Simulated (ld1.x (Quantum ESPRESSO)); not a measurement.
# A TM potential for iridium, from input to tests

Do these settings give a usable potential? It is generated, then checked for transferability, scattering, ghosts and hardness.

The numbers are computed with ld1.x (Quantum ESPRESSO) 7.5 (PBEsol, scalar-relativistic, spin-unpolarised reference atom).

**1. The atom and the settings**

The settings as typed:

```json
{"element": "iridium (Ir, Z = 77)", "type": "norm-conserving Troullier–Martins (Kleinman–Bylander form)", "frozen core": "[Kr] 4d10 4f14", "valence charge": "17", "reference configuration": "5s2 5p6 5d7 6s2 6p0", "partial waves": "5s (bound): rc 0.90 bohr; 5p (bound): rc 1.20 bohr; 5d (bound): rc 1.40 bohr; 5f channel at -0.05 Ry: rc 1.15 bohr", "occupied shells without a wave": "6s", "local potential": "all-electron potential smoothed inside 0.80 bohr (lloc = -1)", "core correction": "not asked for"}
```

The nodes and maxima of the atom's own shells, from an earlier all-electron run, set the scale for the radii.

All-electron outer shells of the reference configuration (PBEsol, scalar-relativistic, ld1.x):

```csv
shell,level (eV),outermost node (bohr),outermost maximum (bohr)
4d,-290.83,0.21,0.42
5s,-98.04,0.50,0.89
4f,-62.24,–,0.39
5p,-54.72,0.54,1.01
5d,-7.18,0.59,1.31
6s,-6.37,1.17,2.38
6p,-1.18,1.39,3.43
```

**2. Generation**

Input file Ir.in:

```
 &input
   title='Ir', zed=77., rel=1, dft='PBESOL', iswitch=3,
   config='[Xe] 4f14 5d7 5f-2 6s2 6p0',
   nld=4, rlderiv=1.55, eminld=-9.0, emaxld=5.0, deld=0.04
 /
 &inputp
   pseudotype=2, tm=.true., lloc=-1, rcloc=0.80,
   nlcc=.false.,
   file_pseudopw='Ir.UPF', file_wfcaegen='ae.wfc', file_wfcncgen='nc.wfc', file_beta='beta', file_chi='chi'
 /
4
5S  1  0   2.00   0.00  0.90  0.90  0.0
5P  2  1   6.00   0.00  1.20  1.20  0.0
5D  3  2   7.00   0.00  1.40  1.40  0.0
5F  4  3  -2.00  -0.05  1.15  1.15  0.0
 &test
   configts(1)='5s2 5p6 5d7 6s2 6p0'
 /
```

Started as:

```
$ ld1.x < Ir.in > Ir.out
```

The output, Ir.out (without the banner and most projector matrices):

```text
     Program LD1 v.7.5
     --------------------------- All-electron run ----------------------------

     Ir
     scalar relativistic calculation

     atomic number is 77.00
     dft =PBESOL   lsd =0 sic =0 latt =0  beta=0.20 tr2=1.0E-14
     Exchange-correlation= PBESOL
                           (   1   4  10   8   0   0   0)
     mesh =1277 r(mesh) = 100.10249 a.u. xmin = -7.00 dx = 0.01250
     1 Ry =  13.60569312 eV, c = 137.03599908

     n l     nl                  e(Ry)          e(Ha)          e(eV)
     1 0     1S 1( 2.00)     -5594.0849     -2797.0425    -76111.4027
     2 0     2S 1( 2.00)      -978.6108      -489.3054    -13314.6788
     2 1     2P 1( 6.00)      -850.1712      -425.0856    -11567.1679
     3 0     3S 1( 2.00)      -228.8751      -114.4376     -3114.0044
     3 1     3P 1( 6.00)      -191.3276       -95.6638     -2603.1449
     4 0     4S 1( 2.00)       -48.8016       -24.4008      -663.9799
     4 1     4P 1( 6.00)       -36.4881       -18.2440      -496.4457
     3 2     3D 1(10.00)      -150.0091       -75.0045     -2040.9777
     5 0     5S 1( 2.00)        -7.2056        -3.6028       -98.0372
     5 1     5P 1( 6.00)        -4.0218        -2.0109       -54.7200
     4 2     4D 1(10.00)       -21.3754       -10.6877      -290.8272
     4 3     4F 1(14.00)        -4.5746        -2.2873       -62.2412
     5 2     5D 1( 7.00)        -0.5274        -0.2637        -7.1757
     6 0     6S 1( 2.00)        -0.4685        -0.2343        -6.3746
     6 1     6P 1( 0.00)        -0.0864        -0.0432        -1.1753

     final scf error:  1.5E-15 reached in  29 iterations

     Etot =  -35645.010091 Ry,  -17822.505046 Ha, -484975.068666 eV

     Ekin =   39636.312895 Ry,   19818.156447 Ha,  539279.509771 eV
     Encl =  -88470.956069 Ry,  -44235.478034 Ha,-1203708.678568 eV
     Eh   =   13871.630101 Ry,    6935.815050 Ha,  188733.142268 eV
     Exc  =    -681.997018 Ry,    -340.998509 Ha,   -9279.042137 eV

     normalization and overlap integrals

     s(1S/1S) =  1.000000  <r> =   0.0174  <r2> =    0.0004  r(max) =   0.0108
     s(2S/2S) =  1.000000  <r> =   0.0736  <r2> =    0.0064  r(max) =   0.0620
     s(2P/2P) =  1.000000  <r> =   0.0662  <r2> =    0.0054  r(max) =   0.0514
     s(3S/3S) =  1.000000  <r> =   0.1905  <r2> =    0.0415  r(max) =   0.1749
     s(3P/3P) =  1.000000  <r> =   0.1914  <r2> =    0.0425  r(max) =   0.1749
     s(4S/4S) =  1.000000  <r> =   0.4234  <r2> =    0.2023  r(max) =   0.3990
     s(4P/4P) =  1.000000  <r> =   0.4507  <r2> =    0.2309  r(max) =   0.4195
     s(3D/3D) =  1.000000  <r> =   0.1733  <r2> =    0.0352  r(max) =   0.1414
     s(5S/5S) =  1.000000  <r> =   0.9773  <r2> =    1.0723  r(max) =   0.8880
     s(5P/5P) =  1.000000  <r> =   1.1336  <r2> =    1.4553  r(max) =   1.0062
     s(4D/4D) =  1.000000  <r> =   0.4785  <r2> =    0.2649  r(max) =   0.4247
     s(4F/4F) =  1.000000  <r> =   0.5352  <r2> =    0.3511  r(max) =   0.3940
     s(5D/5D) =  1.000000  <r> =   1.7201  <r2> =    3.5669  r(max) =   1.3083
     s(6S/6S) =  1.000000  <r> =   2.8841  <r2> =    9.5335  r(max) =   2.3838
     s(6P/6P) =  1.000000  <r> =   4.6016  <r2> =   25.3531  r(max) =   3.4253

     ------------------------ End of All-electron run ------------------------

     --------------------- Generating NC pseudopotential ---------------------

      Generating local potential from pseudized AE potential:
      Matching radius rcloc =   0.8000

      Local pseudo, rcloc= 0.803 Estimated cut-off energy=    38.29 Ry

      Wfc   5S  rcut= 0.910  Using Troullier-Martins method

      Wfc   5P  rcut= 1.199  Using Troullier-Martins method

      Wfc   5D  rcut= 1.393  Using Troullier-Martins method

      Wfc   5F  rcut= 1.140  Using Troullier-Martins method

       Warning: n=2, l=0 expected 1 nodes, found 2
       Setting wfc to zero for this iteration
       (This warning will only be printed once per wavefunction)

     ------------------- End of pseudopotential generation -------------------

     [... the all-electron block is printed once more ...]


     Computing logarithmic derivative in   1.54877

       Warning: n=2, l=1 expected 0 nodes, found 1
       Setting wfc to zero for this iteration
       (This warning will only be printed once per wavefunction)

     Message from routine run_pseudo:
     Warning: convergence not achieved

       Warning: n=3, l=1 expected 1 nodes, found 2
       Setting wfc to zero for this iteration
       (This warning will only be printed once per wavefunction)

     Computing logarithmic derivative in   1.54877
     Computing the partial wave expansion
     R is outside the sphere for l=    0 j= 0.00
     R is outside the sphere for l=    1 j= 0.00
     R is outside the sphere for l=    2 j= 0.00
     R is outside the sphere for l=    3 j= 0.00

     ---------------------- Testing the pseudopotential ----------------------

     Ir
     scalar relativistic calculation

     atomic number is 77.00   valence charge is 17.00
     dft =PBESOL   lsd =0 sic =0 latt =0  beta=0.20 tr2=1.0E-14
     mesh =1277 r(mesh) = 100.10249 xmin = -7.00 dx = 0.01250

     n l     nl             e AE (Ry)        e PS (Ry)    De AE-PS (Ry)
     1 0     5S   1( 2.00)       -7.20560       -7.20579        0.00018
     2 1     5P   1( 6.00)       -4.02184       -4.02191        0.00007
     3 2     5D   1( 7.00)       -0.52741       -0.52740       -0.00001
     2 0     6S   1( 2.00)       -0.46853       -0.46853        0.00000
     3 1     6P   1( 0.00)       -0.08638       -0.08638        0.00000

     eps = 4.9E-12  iter =201

     Etot =  -35645.010091 Ry,  -17822.505046 Ha, -484975.068666 eV
     Etotps =  -185.680148 Ry,     -92.840074 Ha,   -2526.307114 eV

     Ekin =      62.536926 Ry,      31.268463 Ha,     850.858221 eV
     Encl =    -424.266299 Ry,    -212.133149 Ha,   -5772.437063 eV
     Ehrt =     148.331989 Ry,      74.165995 Ha,    2018.159523 eV
     Ecxc =     -18.959314 Ry,      -9.479657 Ha,    -257.954605 eV
     Epseu=      46.676550 Ry,      23.338275 Ha,     635.066810 eV

     ---------------------- End of pseudopotential test ----------------------
```

Run time: 8.4 s. Hardware: 1 thread of Neoverse-V1, shared host. This counts the later configuration tests of the new file too.

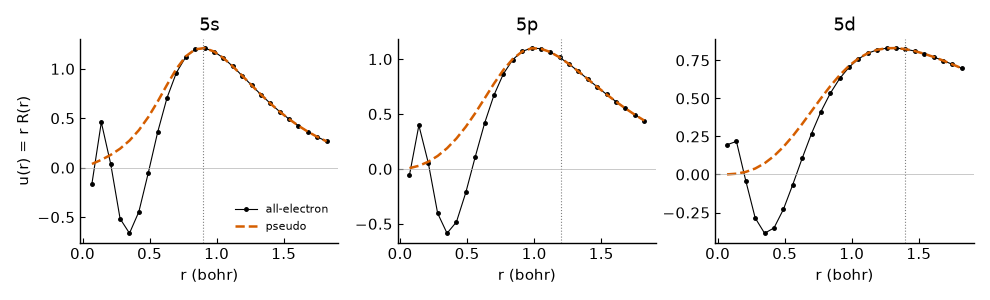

All-electron and pseudo partial waves (5s, 5p, 5d), with the matching radii dotted. The curves join 26 sampled radii, too few to resolve the innermost nodes.

[end of part 1 of 2]
